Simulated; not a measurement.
# WO2 monolayer (2H) under uniaxial strain along a, the zigzag direction, with the width clamped

Wanted: the shifts of the zone-centre modes of WO2 monolayer (2H) with strain.

Calculated with an electronic-structure code; DFT LDA, scalar-relativistic, plane waves, PAW; PAW set soft_1.

## Step 1: Starting point

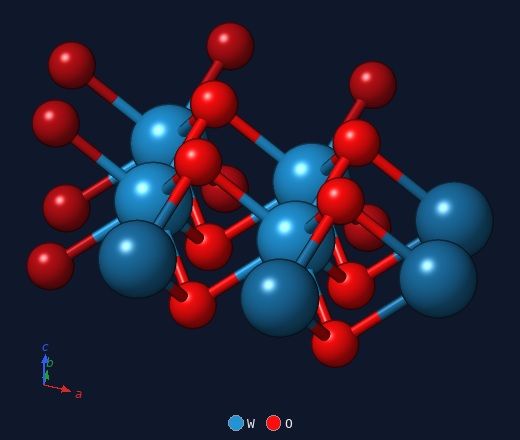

Start, viewed slightly off an axis; tungsten blue, oxygen red. 2×2×1 cells are drawn. Some periodic images of atoms are drawn too.

The cell holds 3 atoms: 1 W and 2 O. Cell: a = 2.820 Å, b = 2.820 Å, c = 28.700 Å, α = 90.0°, β = 90.0°, γ = 120.0°. Vacuum lies along c. The height across the vacuum is the one that the program set for its solve, not the one typed.

## Step 2: Bringing the structure to rest

The cell and atoms are relaxed, since residual forces and stress would shift the frequencies. The program lengthens the typed cell of 20.0 Å along the normal to 28.7 Å, as its cut-off of the electrostatics needs, and moves no atom.

File input.yaml:

```yaml
crystal:
  lattice:
    - [2.82, 0.0, 0.0]
    - [-1.41, 2.44219, 0.0]
    - [0.0, 0.0, 20.0]
  atoms:
    - { symbol: W, position: [0.333333, 0.666667, 0.5] }
    - { symbol: O, position: [0.666667, 0.333333, 0.56125] }
    - { symbol: O, position: [0.666667, 0.333333, 0.43875] }
  periodic: [true, true, false]
kpoints:
  mp_grid: { grid: [12, 12, 1] }
hamiltonian:
  xc: lda
  pseudopotentials: { kind: paw, paw: { folder: soft_1 }, xc_functional: pbe }
scf:
  occupations: { method: gaussian, width: 0.02 }
output:
  forces: true
  stress: true
  eigenvalues: true
relax:
  adjacent_minimum: "off"
  f_tol: 0.005
  max_steps: 80
  cell: { stress_2d_tol: 0.02 }
```

Launch:

```sh
$ dft run input.yaml --threads 4 --pin off --max-ram 16384MiB --backend cpu --events-out ev --progress --plain --runs-dir out
```

Numbers of over 12 decimals in the logs are rounded to 6 here.

Log:

```text
Warning: crystal.periodic: the lattice vector that does not repeat stood 0.000° off the slab's normal, 20.000 Å along it as the deck builds it. The run solves the slab on a vector along the normal, 28.700 Å long, with every atom where it was (on the deck's vector they left 17.55 Å outside them, and the widest stretch free of ions among them is 1.23 Å). A fractional position that the run reports is one of the run's ce [...]
Warning: the atoms were moved onto the symmetric positions of the space group found under crystal.symmetry.tolerance 1.0e-5 (fractional; no operation is sought that the atoms, as they stand in a round, miss by more than twice it, and no atom is moved by as much as it), and the run uses the moved positions. Before a round's move an operation carried an atom to 3.76e-6 Å from where it should land, the largest such dist [...]
crystal.periodic: the lattice vector that does not repeat stood 0.000° off the slab's normal, 20.000 Å along it as the deck builds it. The run solves the slab on a vector along the normal, 28.700 Å long, with every atom where it was (on the deck's vector they left 17.55 Å outside them, and the widest stretch free of ions among them is 1.23 Å). A fractional position that the run reports is one of the run's cell, which [...]
Engine: dft, aarch64-unknown-linux-gnu
Pseudopotentials: kind: paw
Pseudopotential: W, paw, valence charge 14, recommended cutoff 420 eV (normal), soft_1/W.paw
Pseudopotential: O, paw, valence charge 6, recommended cutoff 420 eV (normal), soft_1/O.paw
Functional definition: SPW92
  exchange = slater_x
  correlation = pw_c
Crystal: 3 atoms, lattice volume = 197.656 Å³
Basis set: ecut = 420 eV, 3899 PW (Γ)
Bands: 17, of which v1, the nominal top of the filled ones, is band 13 counted from 1 (12 counted from 0)
Symmetry: 12 space group operations
Space group: P-6m2 (ITA 187), of the structure as read, at distance tolerance 5.8e-5 Å
k-points: 19 of 144 (time reversal used)
Non-local potential: W, projectors of the file, l = 0: 3, l = 1: 2, l = 2: 2, l = 3: 1
Non-local potential: O, projectors of the file, l = 0: 2, l = 1: 2, l = 2: 1
PAW form: soft (Blöchl's): semilocal exchange-correlation on the pseudo side does not see the compensation charge
PAW frozen core: W, regenerated for the run's functional, and the local potential with it (the file was generated under x = pbe(κ = 0.804, μ = 0.219515), c = pbe(β = 0.066725))
PAW frozen core: O, regenerated for the run's functional, and the local potential with it (the file was generated under x = pbe(κ = 0.804, μ = 0.219515), c = pbe(β = 0.066725))
PAW one-centre angular grid: W, 590 points (default); XC on 64 Gauss nodes
PAW one-centre angular grid: O, 110 points (default); XC on 64 Gauss nodes
Initial density: superposition of atomic densities (neutral atoms: chi_scale 0, normalization atom)
Initial wavefunctions: pseudopotential atomic-orbital guess
Functional: x = slater, c = lda
SCF iter   1: F=—  HF=-11244.349523 eV  |F-HF|=—  |Δ(HF+E_count)|=         —  Δρ=6.64e-2  dr2=9.37e0  ethr=3.10e-3  ⟨swp⟩=14.5  Hψ=2958  notcnv=0
preconditioner: auto → none  [insulator: Δε(μ)=1.886 eV  Ē_g=13.352 eV  σ=0.020 eV  W_gap=1.00  n_scr=16 (ndim 8)  ℏωp=11.2 eV  f_vac=0.800  D(μ)=0.00/eV (n_scr^D=0)  ε∞_Penn≈1.7]
SCF iter   2: F=—  HF=-11244.727820 eV  |F-HF|=—  |Δ(HF+E_count)|=   3.78e-1  Δρ=8.07e-2  dr2=1.45e1  ethr=3.10e-3  ⟨swp⟩=6.6  Hψ=1514  notcnv=0
preconditioner: auto → LDOS  [insulator: Δε(μ)=0.209 eV  Ē_g=10.711 eV  σ=0.020 eV  W_gap=0.57  n_scr=16 (ndim 8)  ℏωp=11.2 eV  f_vac=0.807  D(μ)=0.99/eV (n_scr^D=8)  ε∞_Penn≈2.1  β→1.0]
SCF iter   3: F=—  HF=-11242.161864 eV  |F-HF|=—  |Δ(HF+E_count)|=    2.57e0  Δρ=1.21e-2  dr2=9.84e-2  ethr=3.10e-3  ⟨swp⟩=5.3  Hψ=1212  notcnv=0
SCF iter   4: F=—  HF=-11242.146965 eV  |F-HF|=—  |Δ(HF+E_count)|=   1.49e-2  Δρ=2.09e-3  dr2=2.11e-2  ethr=3.78e-4  ⟨swp⟩=3.6  Hψ=1010  notcnv=0
SCF iter   5: F=—  HF=-11242.142157 eV  |F-HF|=—  |Δ(HF+E_count)|=   4.81e-3  Δρ=1.09e-3  dr2=4.02e-3  ethr=8.10e-5  ⟨swp⟩=3.1  Hψ=728  notcnv=0
SCF iter   6: F=—  HF=-11242.141326 eV  |F-HF|=—  |Δ(HF+E_count)|=   8.31e-4  Δρ=2.78e-4  dr2=1.91e-4  ethr=1.55e-5  ⟨swp⟩=3.8  Hψ=840  notcnv=0
SCF iter   7: F=—  HF=-11242.141293 eV  |F-HF|=—  |Δ(HF+E_count)|=   3.31e-5  Δρ=5.32e-5  dr2=8.08e-6  ethr=7.34e-7  ⟨swp⟩=4.1  Hψ=755  notcnv=0
SCF iter   8: F=—  HF=-11242.141389 eV  |F-HF|=—  |Δ(HF+E_count)|=   9.55e-5  Δρ=1.16e-5  dr2=3.77e-7  ethr=3.11e-8  ⟨swp⟩=3.1  Hψ=648  notcnv=0
SCF iter   9: F=-11242.141389 eV  HF=-11242.141389 eV  |F-HF|=2.02e-8  |Δ(HF+E_count)|=   8.66e-8  Δρ=2.72e-6  dr2=2.52e-8  ethr=3.85e-10  ⟨swp⟩=12.7  Hψ=2293  notcnv=0
SCF 1 converged in 9 iterations: F = -11242.141389 eV  dr2 = 2.52e-8
  greatest PAW one-centre occupation: 0.999 electrons in one spin orbital (limit 2), on the W atom at site 0 (counted from 0), in its partial waves of l = 0
relax step   1: F+E_penalty+E_count = -11242.14138851 eV  Δ(F+E_penalty+E_count) = +0.000e0 eV  max|allowed force component| = 5.017e-1 eV/Å  Δτ_max = 0.0000 Å  P = -4.461 N/m  Ω = 197.656 Å³  fix = [c, alpha, beta]  reactions: c -0.000 N/m  (9 SCF iters, dr2 threshold 1.00e-7 eV, accepted)
Crystal: 3 atoms, lattice volume = 192.655 Å³
Basis set: ecut = 420 eV, 3815 PW (Γ)
Initial density: handed on by an earlier stage of this run
Initial wavefunctions: those handed on with the density
iter 1 solved again at ethr=1.25e-5 eV; its pass at ethr=3.10e-3 eV (dr2=3.25e-3 eV) is discarded
SCF iter   1: F=—  HF=-11242.167295 eV  |F-HF|=—  |Δ(HF+E_count)|=         —  Δρ=1.94e-3  dr2=6.01e-3  ethr=1.25e-5  ⟨swp⟩=5.4  Hψ=3315  notcnv=0
eigensolver tolerance schedule calibrated: the retry pair's looser diagonalisation under-reported the residual by θ = 0.46 (0.19/decade); ethr = c·dr2/N_el runs at the constant in force after the calibration composes with the one it found (an armed cap, an earlier calibration), c = 2.7e-2
preconditioner: auto → none  [insulator: Δε(μ)=1.546 eV  Ē_g=12.098 eV  σ=0.020 eV  W_gap=1.00  n_scr=16 (ndim 8)  ℏωp=11.4 eV  f_vac=0.811  D(μ)=0.00/eV (n_scr^D=0)  ε∞_Penn≈1.9]
SCF iter   2: F=—  HF=-11242.165509 eV  |F-HF|=—  |Δ(HF+E_count)|=   1.79e-3  Δρ=8.40e-4  dr2=1.23e-3  ethr=6.28e-6  ⟨swp⟩=4.2  Hψ=880  notcnv=0
SCF iter   3: F=—  HF=-11242.165413 eV  |F-HF|=—  |Δ(HF+E_count)|=   9.55e-5  Δρ=5.57e-4  dr2=6.77e-4  ethr=1.29e-6  ⟨swp⟩=4.2  Hψ=1007  notcnv=0
SCF iter   4: F=—  HF=-11242.165403 eV  |F-HF|=—  |Δ(HF+E_count)|=   1.08e-5  Δρ=2.34e-4  dr2=9.70e-5  ethr=7.07e-7  ⟨swp⟩=2.9  Hψ=570  notcnv=0
SCF iter   5: F=—  HF=-11242.165392 eV  |F-HF|=—  |Δ(HF+E_count)|=   1.05e-5  Δρ=5.51e-5  dr2=4.96e-6  ethr=1.01e-7  ⟨swp⟩=3.7  Hψ=759  notcnv=0
SCF iter   6: F=-11242.165392 eV  HF=-11242.165392 eV  |F-HF|=3.55e-8  |Δ(HF+E_count)|=   3.43e-7  Δρ=9.33e-6  dr2=8.81e-8  ethr=3.13e-10  ⟨swp⟩=10.1  Hψ=2601  notcnv=0
the search or the solves at the SCF's close seem to have found levels that the self-consistency loop had missed (the run counts 1). By its estimate they hold under 1e-12 electrons; where the run keeps them, the occupations were computed again with them
SCF 2 converged in 6 iterations: F = -11242.165392 eV  dr2 = 8.81e-8
relax step   2: F+E_penalty+E_count = -11242.16539181 eV  Δ(F+E_penalty+E_count) = -2.400e-2 eV  max|allowed force component| = 1.478e-1 eV/Å  Δτ_max = 0.0016 Å  P = +0.992 N/m  Ω = 192.655 Å³  energy of the carried Pulay correction = +3.357e-3 eV  fix = [c, alpha, beta]  reactions: c +0.000 N/m  (6 SCF iters, dr2 threshold 3.00e-7 eV, accepted)
Crystal: 3 atoms, lattice volume = 194.058 Å³
Basis set: ecut = 420 eV, 3839 PW (Γ)
iter 1 solved again at ethr=1.27e-6 eV; its pass at ethr=3.10e-3 eV (dr2=3.29e-4 eV) is discarded
SCF iter   1: F=—  HF=-11242.166814 eV  |F-HF|=—  |Δ(HF+E_count)|=         —  Δρ=6.65e-4  dr2=3.65e-4  ethr=1.27e-6  ⟨swp⟩=5.4  Hψ=3066  notcnv=0
preconditioner: auto → none  [insulator: Δε(μ)=1.376 eV  Ē_g=12.091 eV  σ=0.020 eV  W_gap=1.00  n_scr=16 (ndim 8)  ℏωp=11.3 eV  f_vac=0.812  D(μ)=0.00/eV (n_scr^D=0)  ε∞_Penn≈1.9]
SCF iter   2: F=—  HF=-11242.166717 eV  |F-HF|=—  |Δ(HF+E_count)|=   9.69e-5  Δρ=2.78e-4  dr2=9.37e-5  ethr=1.27e-6  ⟨swp⟩=2.4  Hψ=547  notcnv=0
SCF iter   3: F=—  HF=-11242.166815 eV  |F-HF|=—  |Δ(HF+E_count)|=   9.78e-5  Δρ=2.41e-4  dr2=9.89e-5  ethr=3.60e-7  ⟨swp⟩=3.4  Hψ=693  notcnv=0
SCF iter   4: F=—  HF=-11242.166795 eV  |F-HF|=—  |Δ(HF+E_count)|=   1.99e-5  Δρ=5.78e-5  dr2=2.30e-6  ethr=3.60e-7  ⟨swp⟩=2.7  Hψ=515  notcnv=0
SCF iter   5: F=-11242.166795 eV  HF=-11242.166796 eV  |F-HF|=9.16e-8  |Δ(HF+E_count)|=   3.94e-7  Δρ=1.56e-5  dr2=1.93e-7  ethr=1.15e-9  ⟨swp⟩=9.2  Hψ=2550  notcnv=0
SCF 3 converged in 5 iterations: F = -11242.166795 eV  dr2 = 1.93e-7
relax step   3: F+E_penalty+E_count = -11242.16679548 eV  Δ(F+E_penalty+E_count) = -1.404e-3 eV  max|allowed force component| = 4.941e-2 eV/Å  Δτ_max = 0.0092 Å  P = -0.045 N/m  Ω = 194.058 Å³  energy of the carried Pulay correction = +2.406e-3 eV  fix = [c, alpha, beta]  reactions: c -0.000 N/m  (5 SCF iters, dr2 threshold 3.00e-7 eV, accepted)
[...]
relax step   4: F+E_penalty+E_count = -11242.16698480 eV  Δ(F+E_penalty+E_count) = -1.893e-4 eV  max|allowed force component| = 1.276e-3 eV/Å  Δτ_max = 0.0019 Å  P = -0.005 N/m  Ω = 193.922 Å³  energy of the carried Pulay correction = +2.498e-3 eV  fix = [c, alpha, beta]  reactions: c -0.000 N/m  (5 SCF iters, dr2 threshold 1.53e-7 eV, accepted)
[...]
relax step   5: F+E_penalty+E_count = -11242.16478172 eV  Δ(F+E_penalty+E_count) = +2.203e-3 eV  max|allowed force component| = 1.995e-3 eV/Å  Δτ_max = 0.0000 Å  P = -0.073 N/m  Ω = 193.922 Å³  fix = [c, alpha, beta]  reactions: c -0.000 N/m  stress off target by 7.30e-2 N/m on what of the cell is left free  SCF on the basis re-selected at this cell (its energy is not comparable with the rows above)  (7 SCF iters)
[...]
relax step   6: F+E_penalty+E_count = -11242.16483368 eV  Δ(F+E_penalty+E_count) = -5.196e-5 eV  max|allowed force component| = 1.043e-3 eV/Å  Δτ_max = 0.0000 Å  P = +0.002 N/m  Ω = 193.852 Å³  energy of the carried Pulay correction = +4.662e-5 eV  fix = [c, alpha, beta]  reactions: c +0.000 N/m  (5 SCF iters, dr2 threshold 8.59e-9 eV, accepted)
iter 1 solved again at ethr=1.64e-7 eV; its pass at ethr=3.10e-3 eV (dr2=4.27e-5 eV) is discarded
SCF iter   1: F=—  HF=-11242.164698 eV  |F-HF|=—  |Δ(HF+E_count)|=         —  Δρ=1.40e-6  dr2=1.70e-9  ethr=1.64e-7  ⟨swp⟩=7.2  Hψ=5095  notcnv=0
eigensolver tolerance schedule: the retry pair's looser diagonalisation over-reported the residual by 25167.32 of it (diagonalisation noise at an unbounded share of the residual, at the tolerance the schedule requests for it); recorded, not acted on — ethr = c·dr2/N_el stays at c = 1.0e-1
SCF iter   2: F=—  HF=-11242.164799 eV  |F-HF|=—  |Δ(HF+E_count)|=   1.01e-4  Δρ=9.08e-7  dr2=2.03e-9  ethr=6.52e-12  ⟨swp⟩=7.1  Hψ=1486  notcnv=0
SCF iter   3: F=—  HF=-11242.164799 eV  |F-HF|=—  |Δ(HF+E_count)|=  4.91e-10  Δρ=6.10e-7  dr2=3.83e-10  ethr=6.52e-12  ⟨swp⟩=2.6  Hψ=478  notcnv=0
SCF iter   4: F=—  HF=-11242.164799 eV  |F-HF|=—  |Δ(HF+E_count)|=  3.82e-11  Δρ=5.24e-7  dr2=5.27e-10  ethr=1.47e-12  ⟨swp⟩=3.8  Hψ=741  notcnv=0
SCF iter   5: F=—  HF=-11242.164799 eV  |F-HF|=—  |Δ(HF+E_count)|=  8.91e-11  Δρ=7.92e-8  dr2=2.32e-11  ethr=1.47e-12  ⟨swp⟩=3.2  Hψ=640  notcnv=0
SCF iter   6: F=-11242.164799 eV  HF=-11242.164799 eV  |F-HF|=2.36e-11  |Δ(HF+E_count)|=  3.27e-11  Δρ=2.20e-8  dr2=1.03e-12  ethr=1.00e-12  ⟨swp⟩=12.0  Hψ=2700  notcnv=0
SCF 7 converged in 6 iterations: F = -11242.164799 eV  dr2 = 1.03e-12
relax step   7: F+E_penalty+E_count = -11242.16479856 eV  Δ(F+E_penalty+E_count) = +3.512e-5 eV  max|allowed force component| = 1.038e-3 eV/Å  Δτ_max = 0.0000 Å  P = +0.001 N/m  Ω = 193.852 Å³  fix = [c, alpha, beta]  reactions: c +0.000 N/m  stress off target by 1.26e-3 N/m on what of the cell is left free  SCF on the basis re-selected at this cell (its energy is not comparable with the rows above)  (6 SCF iters)
basis re-selected at this cell: Δ(F+E_penalty+E_count) = +3.512e-5 eV, ΔP = -0.001 N/m vs the last step (what re-selecting the basis moved, of the pressure what is left beyond the Pulay correction that the steps carried, after the strain that the cell walked since its last selection, with what the two solves' SCF thresholds leave and, on support functions, any second-order correction that the steps lacked; it is no m [...]
SCF converged after 6 iterations
Free energy (F): -11242.164799 eV
Harris-Foulkes:  -11242.164799 eV  (|F-HF|=2.36e-11)
Internal energy: -11242.164799 eV  (E = F + TS)
E sigma→0 (E₀):  -11242.164799 eV
Fermi energy:    -5.847824 eV
--- Per-component energies (eV) ---
  E_band       = -712.295253
  E_kinetic    = 758.307195
  E_local      = -56351.844318  (includes V_loc(G=0)·N_el)
  E_nonlocal   = 88.619267
  E_hartree    = 27729.923512
  E_xc         = -406.497064
  E_vxc        = -412.265442  (∫ρ·V_xc dr)
  E_paw        = -8627.172891  (= ΣΔE_a)
  E_vpaw       = -254.960835  (= ΣTr[D̂ρ^β])
  E_aug_tail   = 0.001754  (compensation charges beyond the density's cutoff)
  E_ewald      = 25566.020654
  E_core_change = 0.477092  (= ΣΔE_core)
  E_smearing   = -0.000000  (= −TS)
  E_closure    = 0.000000  (closes the sum)
  Σ components = -11242.164799   (vs F -11242.164799, Δ=0.00e0)
--- Forces (eV/Å), atoms counted from 1 ---
  atom   1  W      0.00000000    -0.00000000     0.00000000
  atom   2  O      0.00000000     0.00000000     0.00103819
  atom   3  O      0.00000000     0.00000000    -0.00103819
  max |Σ_I F_I| component: 3.98e-16 eV/Å
--- 2D stress c σ (N/m, compression-positive) ---
        0.001258      -0.000000       0.000000
        0.000000       0.001258       0.000000
        0.000000       0.000000       0.000000
  P = ½ c Tr σ = 0.0013 N/m
--- Band table (eV; the first three rows and the last of 19) ---
  k-point 0: bands = [... 9 lower, -11.2804, -11.2804, -10.2749, -6.5520, -4.5578, -4.5578, -3.5560, -3.5560]
  k-point 1: bands = [... 9 lower, -11.5738, -11.4255, -10.0853, -6.7963, -4.5260, -4.4240, -3.6819, -3.3538]
  k-point 2: bands = [... 9 lower, -12.0896, -11.7892, -9.9083, -7.4768, -4.3973, -4.0623, -3.7765, -2.8385]
  k-point 18: bands = [... 9 lower, -12.5031, -11.1508, -10.5758, -8.2520, -5.1435, -1.8732, -1.7377, -1.2631]
--- Relaxed structure (5 steps of the walk, 5 accepted, 2 SCFs on fresh bases) ---
  F+E_penalty+E_count = -11242.16479856 eV   max|allowed force component| = 1.038e-3 eV/Å   (the final SCF, on the basis selected at the relaxed cell)
  cell:  # Å, volume = 193.8523 Å³
    - [2.792732, 0.0, 0.0]
    - [-1.396366, 2.418577, 0.0]
    - [0.0, 0.0, 28.700000]
  atoms:
    - { symbol: W, position: [0.333333, 0.666667, 0.348432] }
    - { symbol: O, position: [0.666667, 0.333333, 0.390803] }
    - { symbol: O, position: [0.666667, 0.333333, 0.306061] }
```

Wall time 13 s (4 threads of Arm Neoverse V2, shared host); peak memory 0.44 GiB; 48 s of CPU time.

Step by step:

```tsv
step	energy less that of the first step (eV)	largest force component (eV/Å)	volume (Å³)
1	0.0000	0.5017	197.66
2	-0.0240	0.1478	192.66
3	-0.0254	0.0494	194.06
4	-0.0256	0.0013	193.92
5*	-0.0234	0.0020	193.92
6	-0.0234	0.0010	193.85
7*	-0.0234	0.0010	193.85
```

Relaxation steps marked * repeat the geometry before them on a plane-wave basis chosen anew for their cell, so energy and pressure can jump there.

The run keeps the 12 symmetry operations that it works with, so distortions that break them were not tested.

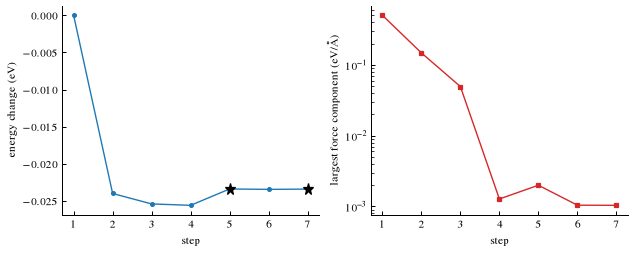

Energy and largest force along the relaxation. Stars mark steps on a basis chosen anew.

```tsv
cell as run	before	after	change
a (Å)	2.820	2.793	-1.0 %
b (Å)	2.820	2.793	-1.0 %
```

The relaxed structure:

```xyz
3
Lattice="2.7927 0.0000 0.0000 -1.3964 2.4186 0.0000 0.0000 0.0000 28.7000" Properties=species:S:1:pos:R:3
W     0.0000    1.6124   10.0000
O     1.3964    0.8062   11.2160
O     1.3964    0.8062    8.7840
```

This step gave:

| Item | Value |
| --- | --- |
| gap on the k-mesh | 1.409 eV |
| area per atom | 2.251 Å² |

The relaxation ends with a largest force component of 0.0010 eV/Å.

## Step 3: Tight relaxation

Phonons need small forces and stress, so the relaxation is finished with tight tolerances on 12×12×1 k points.

input.yaml, the sections that differ from step 2:

```yaml
crystal:
  lattice:
    - [2.7927317448, 0.0, 0.0]
    - [-1.3963658724, 2.418576637, 0.0]
    - [0.0, 0.0, 28.7]
  atoms:
    - { symbol: W, position: [0.3333333333, 0.6666666667, 0.3484320557] }
    - { symbol: O, position: [0.6666666667, 0.3333333333, 0.3908030299] }
    - { symbol: O, position: [0.6666666667, 0.3333333333, 0.3060610816] }
  periodic: [true, true, false]
scf:
  occupations: { method: fixed }
relax:
  adjacent_minimum: "off"
  f_tol: 0.001
  max_steps: 60
  cell: { stress_2d_tol: 0.002 }
# kpoints, hamiltonian, output: as in step 2
```

Log:

```text
[...]
Crystal: 3 atoms, lattice volume = 193.852 Å³
Basis set: ecut = 420 eV, 3827 PW (Γ)
Bands: 17, of which v1, the nominal top of the filled ones, is band 13 counted from 1 (12 counted from 0)
Symmetry: 12 space group operations
[...]
k-points: 19 of 144 (time reversal used)
[...]
--- Relaxed structure (3 steps of the walk, 3 accepted, 1 SCFs on fresh bases) ---
[...]
cell:  # Å, volume = 193.8515 Å³
    - [2.792726, 0, 0]
    - [-1.396363, 2.418572, 0]
    - [0, 0, 28.7]
  atoms:
    - { symbol: W, position: [0.333333, 0.666667, 0.348432] }
    - { symbol: O, position: [0.666667, 0.333333, 0.390804] }
    - { symbol: O, position: [0.666667, 0.333333, 0.306060] }
[key lines of the parts left out:]
SCF converged after 10 iterations
Free energy (F): -11242.164799 eV
Fermi energy:    -6.552318 eV
P = ½ c Tr σ = 0.0001 N/m
```

It took 7.7 s on 4 threads; peak memory 0.43 GiB; 29 s of CPU time.

Little changed from the start: no atom moved by 0.005 Å and no cell edge by 0.1 %.

The largest force component left is 0.0032 meV/Å, within the tolerances set.

(Continued in part 2 of 2.)

[Logs are printed without paths, hosts, clocks, repeated set-up lines and the standing remarks that a program may print on its own settings, such as how far it seeks lower states.]

[Hosts, paths, dates, database ids (printed as entryN), source tags and the programs' standing remarks are cut or masked in the printed files.]
